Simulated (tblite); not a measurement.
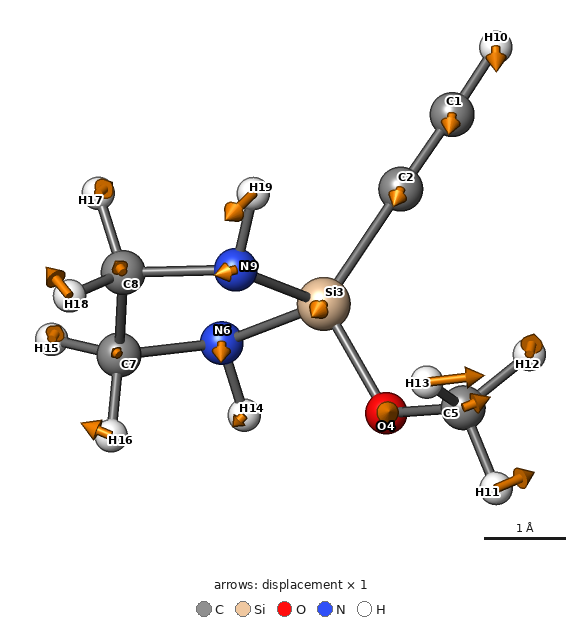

A relaxation of C₅H₁₀N₂OSi. The starting structure is drawn; orange arrows show the displacements, at their true length. The two geometries are superimposed by the best rigid fit.

Style: ball-and-stick. Shown at a tilt.

Theory: GFN2-xTB geometry optimisation, gas phase in tblite 0.8.0. 

**Which element moves most?**

Hydrogen: up to 0.74 Å, against 0.40 Å for oxygen.

**What happened in the run?**

Over 98 geometry steps the energy falls by 12.2 kcal/mol. The largest moves after the best rigid fit, 0.74 Å, are those of H13 and H19. Largest moves by element: H 0.74 Å, O 0.40 Å, C 0.39 Å, Si 0.36 Å, N 0.32 Å. Some distances before and after: O4–C5 1.428 → 1.392 Å, C8–N9 1.471 → 1.446 Å, C2–Si3 1.841 → 1.866 Å, N6–C7 1.466 → 1.443 Å. Among the angles between lasting bonds that change: Si3–N6–H14 106.2° → 124.8°, Si3–N9–H19 108.3° → 124.6°, C2–Si3–O4 119.6° → 109.7°. Among other motions, torsion angles change about Si3–O4 by about 30°, Si3–N9 by about 25°, O4–C5 by about 25°. The run took 2.4 s on 1 thread of Intel(R) Xeon(R) Processor @ 2.50GHz, on a shared host.
